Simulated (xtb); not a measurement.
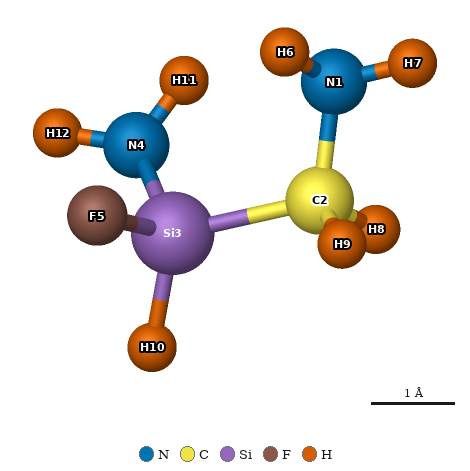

*The structure (ball-and-stick view, seen at a tilt; atoms are numbered from 1 in the order of the input).*

Bond lengths as drawn: C–H 1.09 to 1.10 Å, C–N 1.46 Å, C–Si 1.90 Å, F–Si 1.63 Å, H–N 1.00 to 1.02 Å, H–Si 1.45 Å and N–Si 1.70 Å.

Optimise calculation of CH7FN2Si

The run: optimise calculation of CH7FN2Si, multiplicity 3. Method and program: GFN1-xTB, ALPB solvent benzene (xtb 6.7.1).

The geometry was optimised with GFN2-xTB.

## The input (mol.json)
```
{"schema_name": "qcschema_molecule", "schema_version": 2, "symbols": ["N", "C", "Si", "N", "F", "H", "H", "H", "H", "H", "H", "H"], "geometry": [-1.73490086, 1.51251789, 2.08822296, -1.13840881, 1.67596031, -0.60503361, 1.47075495, -0.65307045, -1.4213953, 0.77807583, -3.43540871, 0.04219758, 4.10737642, 0.53110753, -0.37356106, -0.19241191, 1.99638227, 3.11974886, -3.13333599, 2.74596103, 2.54175723, -2.85388329, 1.19884225, -1.64394834, -0.60441, 3.59586536, -1.19844541, 1.96979382, -0.9535558, -4.10637487, -0.59896759, -3.51679922, 1.34814951, 2.07601533, -4.80232321, 0.27314101], "molecular_charge": 0, "molecular_multiplicity": 3}
```

Run on 1 thread of Arm Neoverse V2, 128 GiB of memory available, shared host.

Launch command:
```bash
xtb mol.json --wbo --gfn 1 --alpb benzene --opt sloppy --parallel 1 > run.log 2> xtb.err
```

## What the program printed
```
* xtb version 6.7.1
########################################################################
[ERROR] Program stopped due to fatal error
-2- reading geometry input 'mol.json' failed
-1- JSON support not enabled
########################################################################
```

## Standard error
```
ERROR STOP
Error termination. Backtrace:
abnormal termination of xtb
```

## What the run reported

| quantity | value |
| --- | --- |
| outcome | refused by the program |

## What went wrong

The program refused the input.

Time and hardware: the xtb run behind this (12 atoms in its input) lasted 0.02 s of wall time on one thread of Arm Neoverse V2. The machine was shared with other jobs.
